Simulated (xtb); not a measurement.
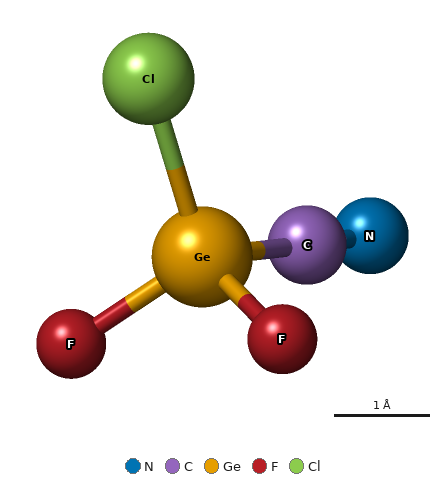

*The starting structure (ball-and-stick view, seen at an oblique angle). Sticks mark near contacts.*

Bond lengths as drawn: Cl–Ge 2.09 Å, C–Ge 1.90 Å, C–N 1.15 Å and F–Ge 1.70 Å.

## Run report: CClF2GeN, geometry relaxation (part 1 of 3)

The run: geometry relaxation of CClF2GeN. Method and program: GFN2-xTB (xtb 6.7.1 later snapshot).

The geometry comes from this level: PBE0-D4/def2-TZVP.

### Input file (geom.xyz)
```
6
CClF2GeN
N      1.817000    -1.347500     1.163500
C      1.001600    -0.757600     0.607200
Ge    -0.350800     0.236400    -0.280000
F     -1.525300    -0.850200    -0.860400
F      0.340300     0.993000    -1.639000
Cl    -1.240700     1.662000     0.962600
```

### File .CHRG
```
0
```

### File .UHF
```
0
```

Run on 1 thread of Arm Neoverse V2, 24 GiB of memory available, shared host.

Command:
```bash
xtb geom.xyz --gfn 2 --opt vtight > out.txt 2> xtb.err
```

### Log
```
* xtb version 6.7.1
   ID    Z sym.   atoms
    1    7 N      1
    2    6 C      2
    3   32 Ge     3
    4    9 F      4, 5
    5   17 Cl     6

           -------------------------------------------------
          |                Calculation Setup                |
           -------------------------------------------------

          program call               : xtb geom.xyz --gfn 2 --opt vtight
          coordinate file            : geom.xyz
          omp threads                :                     1

           -------------------------------------------------
          |                 G F N 2 - x T B                 |
           -------------------------------------------------

      * Hamiltonian:
        H0-scaling (s, p, d)           1.850000    2.230000    2.230000
        zeta-weighting                 0.500000
      * Dispersion:
        s8                             2.700000
        a1                             0.520000
        a2                             5.000000
        s9                             5.000000
      * Repulsion:
        kExp                           1.500000    1.000000
        rExp                           1.000000
      * Coulomb:
        alpha                          2.000000
        third order                    shell-resolved
        anisotropic                    true
        a3                             3.000000
        a5                             4.000000
        cn-shift                       1.200000
        cn-exp                         4.000000
        max-rad                        5.000000

          ...................................................
          :                      SETUP                      :
          :.................................................:
          :  # basis functions                  36          :
          :  # atomic orbitals                  34          :
          :  # shells                           14          :
          :  # electrons                        34          :
          :  max. iterations                   250          :
          :  Hamiltonian                  GFN2-xTB          :
          :  restarted?                      false          :
          :  GBSA solvation                  false          :
          :  PC potential                    false          :
          :  electronic temp.          300.0000000     K    :
          :  accuracy                    1.0000000          :
          :  -> integral cutoff          0.2500000E+02      :
          :  -> integral neglect         0.1000000E-07      :
          :  -> SCF convergence          0.1000000E-05 Eh   :
          :  -> wf. convergence          0.1000000E-03 e    :
          :  Broyden damping             0.4000000          :
          :  net charge                          0          :
          :  unpaired electrons                  0          :
          ...................................................

 iter      E             dE          RMSdq      gap      omega  full diag
   1    -20.2937722 -0.202938E+02  0.114E+01    4.54       0.0  T
   2    -20.0434205  0.250352E+00  0.110E+01    5.27       1.0  T
   3    -21.1948452 -0.115142E+01  0.356E+00    5.08       1.0  T
   4    -21.1940487  0.796455E-03  0.140E+00    4.86       1.0  T
   5    -21.1935164  0.532293E-03  0.794E-01    4.72       1.0  T
   6    -21.1968333 -0.331689E-02  0.256E-01    4.79       1.0  T
   7    -21.1970010 -0.167678E-03  0.145E-01    4.79       1.0  T
   8    -21.1970128 -0.118172E-04  0.741E-02    4.80       1.0  T
   9    -21.1970194 -0.656216E-05  0.462E-02    4.80       1.0  T
  10    -21.1970337 -0.143261E-04  0.147E-02    4.80       2.8  T
  11    -21.1970340 -0.302418E-06  0.542E-03    4.80       7.5  T
  12    -21.1970340 -0.453995E-07  0.244E-03    4.80      16.8  T
  13    -21.1970340  0.256019E-09  0.156E-03    4.80      26.1  T
  14    -21.1970340 -0.595793E-08  0.742E-04    4.80      55.0  T
  15    -21.1970340 -0.163626E-08  0.464E-04    4.80      88.0  T

   *** convergence criteria satisfied after 15 iterations ***

         #    Occupation            Energy/Eh            Energy/eV
      -------------------------------------------------------------
         1        2.0000           -1.0964188             -29.8351
       ...           ...                  ...                  ...
        11        2.0000           -0.5413123             -14.7299
        12        2.0000           -0.5388949             -14.6641
        13        2.0000           -0.5319292             -14.4745
        14        2.0000           -0.5209160             -14.1748
        15        2.0000           -0.4919504             -13.3867
        16        2.0000           -0.4890704             -13.3083
        17        2.0000           -0.4812837             -13.0964 (HOMO)
        18                         -0.3048588              -8.2956 (LUMO)
        19                         -0.3037789              -8.2662
        20                         -0.2282734              -6.2116
        21                         -0.1057847              -2.8785
        22                         -0.0908387              -2.4718
       ...                                ...                  ...
        34                          0.9772765              26.5930
      -------------------------------------------------------------
                  HL-Gap            0.1764249 Eh            4.8008 eV
             Fermi-level           -0.3930713 Eh          -10.6960 eV

 SCC (total)                   0 d,  0 h,  0 min,  0.005 sec
 SCC setup                      ...        0 min,  0.000 sec (  1.075%)
 Dispersion                     ...        0 min,  0.000 sec (  0.427%)
 classical contributions        ...        0 min,  0.000 sec (  0.086%)
 integral evaluation            ...        0 min,  0.001 sec ( 12.902%)
 iterations                     ...        0 min,  0.003 sec ( 64.458%)
 molecular gradient             ...        0 min,  0.001 sec ( 19.914%)
 printout                       ...        0 min,  0.000 sec (  0.944%)

         :::::::::::::::::::::::::::::::::::::::::::::::::::::
         ::                     SUMMARY                     ::
         :::::::::::::::::::::::::::::::::::::::::::::::::::::
         :: total energy             -21.074906576380 Eh    ::
         :: gradient norm              0.049997909296 Eh/a0 ::
         :: HOMO-LUMO gap              4.800765705482 eV    ::
         ::.................................................::
         :: SCC energy               -21.197030853459 Eh    ::
         :: -> isotropic ES            0.012193244984 Eh    ::
         :: -> anisotropic ES         -0.000465330179 Eh    ::
         :: -> anisotropic XC          0.013672982576 Eh    ::
         :: -> dispersion             -0.004539947754 Eh    ::
         :: repulsion energy           0.122124277079 Eh    ::
         :: add. restraining           0.000000000000 Eh    ::
         :: total charge              -0.000000000000 e     ::
         :::::::::::::::::::::::::::::::::::::::::::::::::::::

      -----------------------------------------------------------
     |                   =====================                   |
     |                        A N C O P T                        |
     |                   =====================                   |
     |               Approximate Normal Coordinate               |
     |                Rational Function Optimizer                |
      -----------------------------------------------------------

          ...................................................
          :                      SETUP                      :
          :.................................................:
          :   optimization level         verytight          :
          :   max. optcycles                   200          :
          :   ANC micro-cycles                  20          :
          :   degrees of freedom                12          :
          :.................................................:
          :   RF solver                   davidson          :
          :   write xtbopt.log                true          :
          :   linear?                        false          :
          :   energy convergence         0.1000000E-06 Eh   :
          :   grad. convergence          0.2000000E-03 Eh/α :
          :   maximum RF displ.          1.0000000          :
          :   Hlow (freq-cutoff)         0.1000000E-01      :
          :   Hmax (freq-cutoff)         5.0000000          :
          :   S6 in model hess.         20.0000000          :
          ...................................................

generating ANC from exact Hessian ...
Using Lindh-Hessian (1995)
 Shifting diagonal of input Hessian by    9.7590317128860241E-003
 Lowest  eigenvalues of input Hessian
    0.000000    0.000000    0.000000    0.000000    0.000000    0.000000
    0.010000    0.016110    0.026346    0.038410    0.048761    0.082685
    0.181876    0.229065    0.450923    1.075284    1.320264    2.322651
 Highest eigenvalues
    0.181876    0.229065    0.450923    1.075284    1.320264    2.322651

........................................................................
.............................. CYCLE    1 ..............................
........................................................................

 iter      E             dE          RMSdq      gap      omega  full diag
   1    -21.1970340 -0.211970E+02  0.171E-05    4.80       0.0  T
   2    -21.1970340  0.245137E-12  0.134E-05    4.80    3043.1  T
   3    -21.1970340 -0.884626E-12  0.784E-06    4.80    5204.1  T
     SCC iter.                  ...        0 min,  0.001 sec
     gradient                   ...        0 min,  0.001 sec
 * total energy  :   -21.0749066 Eh     change       -0.1147068E-08 Eh
   gradient norm :     0.0499953 Eh/α   predicted     0.0000000E+00 (-100.00%)
   displ. norm   :     0.1676692 α      lambda       -0.2568933E-02
   maximum displ.:     0.1421899 α      in ANC's #2, #6, #4, ...

........................................................................
.............................. CYCLE    2 ..............................
........................................................................

 iter      E             dE          RMSdq      gap      omega  full diag
   1    -21.2051517 -0.212052E+02  0.915E-01    4.92       0.0  T
   2    -21.2052486 -0.968520E-04  0.407E-01    4.94       1.0  T
   3    -21.2050757  0.172935E-03  0.238E-01    4.94       1.0  T
   4    -21.2050119  0.637569E-04  0.170E-01    4.95       1.0  T
   5    -21.2053120 -0.300073E-03  0.298E-02    4.94       1.4  T
   6    -21.2053164 -0.441862E-05  0.104E-02    4.94       3.9  T
   7    -21.2053165 -0.117574E-06  0.466E-03    4.94       8.8  T
   8    -21.2053165 -0.318935E-07  0.284E-03    4.94      14.4  T
   9    -21.2053166 -0.136646E-07  0.838E-04    4.94      48.7  T
  10    -21.2053166 -0.828290E-09  0.357E-04    4.94     114.4  T
     SCC iter.                  ...        0 min,  0.002 sec
     gradient                   ...        0 min,  0.001 sec
 * total energy  :   -21.0766340 Eh     change       -0.1727432E-02 Eh
   gradient norm :     0.0138196 Eh/α   predicted    -0.1320579E-02 ( -23.55%)
   displ. norm   :     0.1697601 α      lambda       -0.9464669E-03
   maximum displ.:     0.1425526 α      in ANC's #2, #6, #4, ...

........................................................................
.............................. CYCLE    3 ..............................
........................................................................

 iter      E             dE          RMSdq      gap      omega  full diag
   1    -21.2029394 -0.212029E+02  0.881E-01    4.93       0.0  T
   2    -21.2029937 -0.542682E-04  0.388E-01    4.93       1.0  T
   3    -21.2027025  0.291144E-03  0.262E-01    4.92       1.0  T
   4    -21.2028947 -0.192215E-03  0.144E-01    4.94       1.0  T
   5    -21.2030889 -0.194163E-03  0.326E-02    4.93       1.3  T
   6    -21.2030943 -0.543579E-05  0.149E-02    4.93       2.7  T
   7    -21.2030947 -0.328452E-06  0.770E-03    4.93       5.3  T
   8    -21.2030948 -0.112567E-06  0.357E-03    4.93      11.4  T
   9    -21.2030948 -0.209538E-07  0.109E-03    4.93      37.6  T
  10    -21.2030948 -0.888182E-09  0.566E-04    4.93      72.1  T
  11    -21.2030948 -0.615767E-09  0.311E-04    4.93     131.4  T
     SCC iter.                  ...        0 min,  0.002 sec
     gradient                   ...        0 min,  0.001 sec
 * total energy  :   -21.0771616 Eh     change       -0.5275913E-03 Eh
   gradient norm :     0.0055194 Eh/α   predicted    -0.4868703E-03 (  -7.72%)
   displ. norm   :     0.0323119 α      lambda       -0.6401914E-04
   maximum displ.:     0.0220874 α      in ANC's #2, #6, #1, ...
```

Time and hardware: the xtb run behind this (6 atoms in its input) took 0.06 s of wall time on one thread of Arm Neoverse V2. The machine was shared with other jobs, which can slow a run.
